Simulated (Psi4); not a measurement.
# Property calculation, with input and output: OF

The run: property calculation of OF (Oxygen monofluoride), multiplicity 2, SMILES [O]F. Method and program: PBE/def2-SVP, UKS (Psi4 1.11).

The geometry comes from this level: GFN2-xTB.

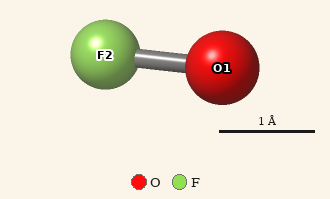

The input geometry (ball-and-stick view, seen at a tilt; atoms are numbered from 1 in the order of the input). Bond lengths as drawn: F–O 1.30 Å.

Input file (job.py):
```python
import psi4

psi4.set_memory(1600000000)
psi4.set_num_threads(1)
psi4.set_output_file('output.dat', False)

m = psi4.geometry("""
0 2
O      0.000000     0.000000     0.000000
F      0.000000     0.000000     1.298450
symmetry c1
""")

psi4.set_options(dict(reference='uks', puream=True, scf_type='pk', dft_radial_points=99, dft_spherical_points=590, maxiter=150))

result, w = psi4.energy('pbe/def2-SVP', return_wfn=True)
psi4.oeprop(w, 'DIPOLE', 'QUADRUPOLE', 'MULLIKEN_CHARGES', 'LOWDIN_CHARGES')
print(f'pbe/def2-SVP energy: {result:.10f} Eh')
for k, v in sorted(psi4.core.scalar_variables().items()):
    print(f'{k:45s} {v:18.10f}')
```

Run as:
```bash
python job.py
```

Log:
```
Psi4 1.11 release

   => Loading Basis Set <=

    Name: DEF2-SVP
    Role: ORBITAL
    Keyword: BASIS

         ---------------------------------------------------------
                                   SCF
                              UKS Reference
                        1 Threads,   1525 MiB Core
         ---------------------------------------------------------

  ==> Geometry <==

    Molecular point group: c1
    Full point group: C_inf_v

    Geometry (in Angstrom), charge = 0, multiplicity = 2:

       Center              X                  Y                   Z               Mass
    ------------   -----------------  -----------------  -----------------  -----------------
         O            0.000000000000     0.000000000000    -0.704948205829    15.994914619570
         F            0.000000000000     0.000000000000     0.593501794171    18.998403162730

  Running in c1 symmetry.

  Rotational constants: A = ************  B =      1.15142  C =      1.15142 [cm^-1]
  Rotational constants: A = ************  B =  34518.57294  C =  34518.57294 [MHz]
  Nuclear repulsion =   29.343262480834841

  Charge       = 0
  Multiplicity = 2
  Electrons    = 17
  Nalpha       = 9
  Nbeta        = 8

  ==> Algorithm <==

  SCF Algorithm Type is PK.
  DIIS enabled.
  MOM disabled.
  Fractional occupation disabled.
  Guess Type is SAD.
  Energy threshold   = 1.00e-06
  Density threshold  = 1.00e-06
  Integral threshold = 1.00e-12

  ==> Primary Basis <==

  Basis Set: DEF2-SVP
    Blend: DEF2-SVP
    Number of shells: 12
    Number of basis functions: 28
    Number of Cartesian functions: 30
    Spherical Harmonics?: true
    Max angular momentum: 2

  ==> DFT Potential <==

   => LibXC <=

    Version 7.1.2

   => Composite Functional: PBE <=

    PBE GGA Exchange-Correlation Functional

    Deriv               =              1
    GGA                 =           TRUE
    Meta                =          FALSE

    Exchange Hybrid     =          FALSE
    MP2 Hybrid          =          FALSE

   => Exchange Functionals <=

    1.0000     XC_GGA_X_PBE

   => Correlation Functionals <=

    1.0000     XC_GGA_C_PBE

   => LibXC Density Thresholds  <==

    XC_GGA_C_PBE:  1.00E-12
    XC_GGA_X_PBE:  1.00E-15

   => Molecular Quadrature <=

    Radial Scheme          =       TREUTLER
    Pruning Scheme         =           NONE
    Nuclear Scheme         =       TREUTLER

    Blocking Scheme        =         OCTREE
    BS radius alpha        =              1
    Pruning alpha          =              1
    Radial Points          =             99
    Spherical Points       =            590
    Total Points           =         108502
    Total Blocks           =            875
    Max Points             =            256
    Max Functions          =             28
    Weights Tolerance      =       1.00E-15

  ==> Integral Setup <==

  Using in-core PK algorithm.
   Calculation information:
      Number of atoms:                   2
      Number of AO shells:              12
      Number of primitives:             24
      Number of atomic orbitals:        30
      Number of basis functions:        28

      Integral cutoff                 1.00e-12
      Number of threads:                 1

  Performing in-core PK
  Using 165242 doubles for integral storage.
  We computed 3070 shell quartets total.
  Whereas there are 3081 unique shell quartets.

  ==> DiskJK: Disk-Based J/K Matrices <==

    J tasked:                  Yes
    K tasked:                   No
    wK tasked:                  No
    Memory [MiB]:             1060
    Schwarz Cutoff:          1E-12

  Cached 100.0% of DFT collocation blocks in 0.082 [GiB].

  Minimum eigenvalue in the overlap matrix is 3.0288009469E-02.
  Reciprocal condition number of the overlap matrix is 1.0652359588E-02.
    Using symmetric orthogonalization.

  ==> Pre-Iterations <==

  SCF Guess: Superposition of Atomic Densities via on-the-fly atomic UHF (no occupation information).

   -------------------------
    Irrep   Nso     Nmo
   -------------------------
     A         28      28
   -------------------------
    Total      28      28
   -------------------------

  ==> Iterations <==

                        Total Energy        Delta E     RMS |[F,P]|

   @UKS iter SAD:  -174.37281575141165   -1.74373e+02   0.00000e+00
   @UKS iter   1:  -174.52709799207506   -1.54282e-01   1.19292e-02 DIIS/ADIIS
   @UKS iter   2:  -174.37377275697941    1.53325e-01   2.56471e-02 DIIS/ADIIS
   @UKS iter   3:  -174.56934935675886   -1.95577e-01   2.71890e-03 DIIS/ADIIS
   @UKS iter   4:  -174.57116409486147   -1.81474e-03   8.91498e-04 DIIS/ADIIS
   @UKS iter   5:  -174.57135451415536   -1.90419e-04   2.19414e-04 DIIS/ADIIS
   @UKS iter   6:  -174.57136772979757   -1.32156e-05   3.25783e-05 DIIS
   @UKS iter   7:  -174.57136812686900   -3.97071e-07   8.09240e-06 DIIS
   @UKS iter   8:  -174.57136815082089   -2.39519e-08   9.47128e-07 DIIS
  Energy and wave function converged.

  ==> Post-Iterations <==

   Electrons on quadrature grid:
      Nalpha   =    9.0000000159 ; deviation = 1.589e-08
      Nbeta    =    8.0000000158 ; deviation = 1.578e-08
      Ntotal   =   17.0000000317 ; deviation = 3.167e-08

   @Spin Contamination Metric:   1.326820327E-03
   @S^2 Expected:                7.500000000E-01
   @S^2 Observed:                7.513268203E-01
   @S   Expected:                5.000000000E-01
   @S   Observed:                5.000000000E-01

    Orbital Energies [Eh]
    ---------------------

    Alpha Occupied:

       1A    -24.363068     2A    -18.882268     3A     -1.235568
       4A     -0.824632     5A     -0.516381     6A     -0.498138
       7A     -0.462938     8A     -0.303918     9A     -0.248433

    Alpha Virtual:

      10A     -0.022016    11A      0.730923    12A      0.790694
      13A      0.799618    14A      0.831524    15A      1.057646
      16A      1.068751    17A      1.087602    18A      1.466711
      19A      2.209752    20A      2.249442    21A      2.414151
      22A      2.418464    23A      2.544945    24A      2.904877
      25A      2.904895    26A      3.260902    27A      3.291231
      28A      3.979257

    Beta Occupied:

       1A    -24.356652     2A    -18.862260     3A     -1.217704
       4A     -0.786929     5A     -0.497164     6A     -0.454548
       7A     -0.452417     8A     -0.231256

    Beta Virtual:

       9A     -0.214005    10A      0.000198    11A      0.757015
      12A      0.812250    13A      0.843725    14A      0.858415
      15A      1.066667    16A      1.092040    17A      1.093113
      18A      1.474040    19A      2.256014    20A      2.258153
      21A      2.478750    22A      2.488808    23A      2.564170
      24A      2.923702    25A      2.924754    26A      3.296213
      27A      3.296714    28A      3.995392

    Final Occupation by Irrep:
              A
    DOCC [     8 ]
    SOCC [     1 ]
    NA   [     9 ]
    NB   [     8 ]

  @UKS Final Energy:  -174.57136815082089

   => Energetics <=

    Nuclear Repulsion Energy =             29.3432624808348415
    One-Electron Energy =                -300.2575046921037938
    Two-Electron Energy =                 115.0869793458360846
    DFT Exchange-Correlation Energy =     -18.7441052853880024
    Empirical Dispersion Energy =           0.0000000000000000
    VV10 Nonlocal Energy =                  0.0000000000000000
    Total Energy =                       -174.5713681508208879

  UHF NO Occupations:
  HONO-2 :    7  A 1.9997953
  HONO-1 :    8  A 1.9996712
  HONO-0 :    9  A 1.0000000
  LUNO+0 :   10  A 0.0003288
  LUNO+1 :   11  A 0.0002047
  LUNO+2 :   12  A 0.0000867
  LUNO+3 :   13  A 0.0000297

Computation Completed

Properties will be evaluated at   0.000000,   0.000000,   0.000000 [a0]

Properties computed using the SCF density matrix

 Multipole Moments:

 ------------------------------------------------------------------------------------
     Multipole            Electronic (a.u.)      Nuclear  (a.u.)        Total (a.u.)
 ------------------------------------------------------------------------------------

 L = 1.  Multiply by 2.5417464519 to convert [e a0] to [Debye]
 Dipole X            :          0.0000000            0.0000000            0.0000000
 Dipole Y            :          0.0000000            0.0000000            0.0000000
 Dipole Z            :          0.6960191           -0.5632697            0.1327494
 Magnitude           :                                                    0.1327494

 ------------------------------------------------------------------------------------

	total time  =          2 seconds =       0.03 minutes

Properties will be evaluated at   0.000000,   0.000000,   0.000000 [a0]
OEProp: No title given, name of density matrix used for the following properties is 'SCF alpha density'

 Multipole Moments:

 ------------------------------------------------------------------------------------
     Multipole            Electronic (a.u.)      Nuclear  (a.u.)        Total (a.u.)
 ------------------------------------------------------------------------------------

 L = 1.  Multiply by 2.5417464519 to convert [e a0] to [Debye]
 Dipole X            :          0.0000000            0.0000000            0.0000000
 Dipole Y            :          0.0000000            0.0000000            0.0000000
 Dipole Z            :          0.6960191           -0.5632697            0.1327494
 Magnitude           :                                                    0.1327494

 L = 2.  Multiply by 1.3450342976 to convert [e a0^2] to [Debye ang]
 Quadrupole XX       :         -7.4817979            0.0000000           -7.4817979
 Quadrupole XY       :          0.0124371            0.0000000            0.0124371
 Quadrupole XZ       :          0.0000000            0.0000000            0.0000000
 Quadrupole YY       :         -6.7951750            0.0000000           -6.7951750
 Quadrupole YZ       :          0.0000000            0.0000000            0.0000000
 Quadrupole ZZ       :        -32.7212138           25.5181693           -7.2030444
 Traceless XX        :          8.1842643           -8.5060564           -0.3217922
 Traceless YY        :          8.8708873           -8.5060564            0.3648308
 Traceless ZZ        :        -17.0551515           17.0121129           -0.0430387

 ------------------------------------------------------------------------------------
  Mulliken Charges: (a.u.)
   Center  Symbol    Alpha    Beta     Spin     Total
       1     O     4.39639  3.58582  0.81057  0.01779
       2     F     4.60361  4.41418  0.18943 -0.01779

   Total alpha =  9.00000, Total beta =  8.00000, Total charge =  0.00000

  Lowdin Charges: (a.u.)
   Center  Symbol    Alpha    Beta     Spin     Total
       1     O     4.41774  3.62000  0.79774 -0.03774
       2     F     4.58226  4.38000  0.20226  0.03774

  Total alpha =  9.00000, Total beta =  8.00000, Total charge =  0.00000
```

Standard output:
```
pbe/def2-SVP energy: -174.5713681508 Eh
CURRENT ENERGY                                   -174.5713681508
CURRENT REFERENCE ENERGY                         -174.5713681508
DD SOLVATION ENERGY                                 0.0000000000
DFT FUNCTIONAL TOTAL ENERGY                      -174.5713681508
DFT TOTAL ENERGY                                 -174.5713681508
DFT VV10 ENERGY                                     0.0000000000
DFT XC ENERGY                                     -18.7441052854
GRID ELECTRONS ALPHA                                9.0000000159
GRID ELECTRONS BETA                                 8.0000000158
GRID ELECTRONS TOTAL                               17.0000000317
NUCLEAR REPULSION ENERGY                           29.3432624808
ONE-ELECTRON ENERGY                              -300.2575046921
PCM POLARIZATION ENERGY                             0.0000000000
PE ENERGY                                           0.0000000000
SCF ITERATION ENERGY                             -174.5713681508
SCF ITERATIONS                                      8.0000000000
SCF TOTAL ENERGY                                 -174.5713681508
TWO-ELECTRON ENERGY                               115.0869793458
XC GRID RADIAL POINTS                              99.0000000000
XC GRID SPHERICAL POINTS                          590.0000000000
XC GRID TOTAL POINTS                           108502.0000000000
```

Key numbers:

```csv
quantity,value
outcome,converged
total energy,−174.571368 hartree
basis functions,28
⟨S²⟩,0.751
dipole moment,0.34 D
hardware,"1 thread of Intel Xeon (Granite Rapids), 12 GiB of memory available, shared host"
wall time,3.9 s
peak memory,0.29 GiB
```
